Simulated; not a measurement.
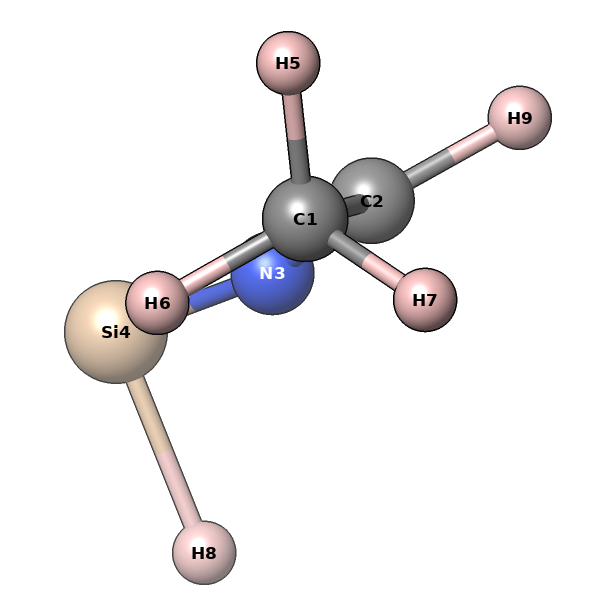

C2 lies behind C1. The molecule seen a little off the C1–C2 bond, C1 in front. Distant atoms are faded towards the background colour. The geometry was computed by an optimisation with PBE-D4/def2-SVP. No frequency run is at hand to confirm it as a minimum.

**What is the torsion angle H5–C1–C2–N3? The sign is positive where the front bond must turn clockwise to cover the back bond.**

−122°, anticlinal.

Cost: the calculation behind this (9 atoms in its input) needed 31 s of wall time on 2 threads of Arm Neoverse V2. The host was shared, so the time is rough. The program was a development build.
